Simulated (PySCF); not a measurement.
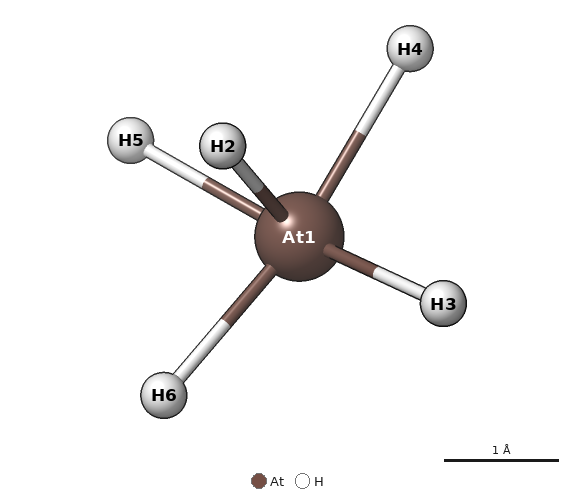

Atoms carry their numbers in the input. The geometry was computed by an optimisation with PBE0/def2-TZVP with core potentials.

Estimate the angles H2–At1–H3, H3–At1–H4.

```csv
angle,degrees
H2–At1–H3,81.7
H3–At1–H4,88.8
```

Timing: the run behind this (6 atoms in its input) took 45 s on 4 threads (processor not recorded).
